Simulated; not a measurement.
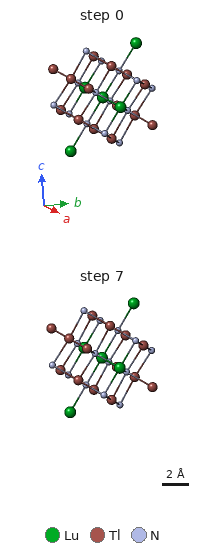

The structure of crystalline LuTl₂N₃ (built on the NaPr2Se3-71 type type) before (top) and after (bottom) a relaxation, at one scale.

The picture is a ball-and-stick view of the atoms within 5.0 Å of the atom that moves most (axes of the cell of the calculation, reduced to other axes), seen slightly off an axis. Lengths and directions refer to the drawn axes.

Case: shaken.

Level of theory: DFT, PBEsol, plane waves, PAW.

The input:
```yaml
crystal:
  lattice:
    - [-3.3819749121, 4.7774022705, 9.6997624155]
    - [1.7123347505, -2.5331452557, 4.9275592118]
    - [1.6589312713, 2.5107638249, -4.9202936622]
  atoms:
    - { symbol: Lu, position: [-0.0020816768, 0.0129339403, 0.0068662682] }
    - { symbol: Tl, position: [0.3323132441, 0.6795383688, 0.0066598095] }
    - { symbol: Tl, position: [0.1674325662, 0.3294813179, 0.0032845547] }
    - { symbol: "N", position: [0.2539572414, 0.0087219537, 0.5157461413] }
    - { symbol: "N", position: [0.0752284739, 0.6688125361, 0.5060378509] }
    - { symbol: "N", position: [0.4134517272, 0.3330854822, 0.4892912904] }
    - { symbol: Lu, position: [0.5024881088, -0.0139934469, -0.014041733] }
    - { symbol: Tl, position: [0.8367847919, 0.6683589699, 0.004690095] }
    - { symbol: Tl, position: [0.6647134774, 0.3262291013, -0.0010574298] }
    - { symbol: "N", position: [0.7451647332, -0.0003089959, 0.4877795569] }
    - { symbol: "N", position: [0.5761848667, 0.6581105172, 0.4882208925] }
    - { symbol: "N", position: [0.9187056442, 0.3366924576, 0.4972181193] }
kpoints:
  mp_grid: { grid: [6, 6, 6] }
hamiltonian:
  xc: pbesol
scf:
  occupations: { method: fermi_dirac, width: 0.05 }
relax:
  f_tol: 0.01
  cell: {}
  max_steps: 120
```

Describe what moved and what it gained.

Answer. The largest move relative to the cell is that of Lu7, 0.072 Å roughly along [3 −1 1]. By element the largest moves are Lu 0.072 Å, N 0.065 Å, Tl 0.035 Å. Cell: a 3.371 → 3.419 Å (+1.4 %), b 5.768 → 5.842 Å (+1.3 %), c 8.856 → 9.050 Å (+2.2 %), α 92.9° → 94.8°, β 100.5° → 100.9°, γ 106.4° → 107.0°. Volume +4.0 %. Among the contacts that change: Lu7–Tl9 3.187 → 3.328 Å, Tl2–N6 2.319 → 2.435 Å, Lu1–Tl3 3.222 → 3.328 Å, Tl9–N11 2.341 → 2.437 Å. Bond angles that change, for instance: N4–Lu7–N11 85.8° → 90.0°, Tl2–N4–Lu7 94.2° → 90.0°, N6–Lu7–N11 176.0° → 180.0°. The space group (tolerance 0.01 Å) goes from P1 (No. 1) to Immm (No. 71). Over 5 accepted moves (7 points after the start) the energy falls by 22.2 meV per atom. Largest force component: 0.46 eV/Å at the start, 0.001 eV/Å at the end. Pressure: 6.69 GPa at the start and 0.01 GPa at the end. The SCF was repeated twice at an unchanged geometry on a basis and grid sized afresh for the cell, which shifted the energy by 1.7 meV per atom at most. The run took 4.4 min on 1 × NVIDIA H100 80GB HBM3 with 2 threads of AMD EPYC 7R13 Processor (Zen 3), with other jobs on the host, peak memory 1.4 GiB.
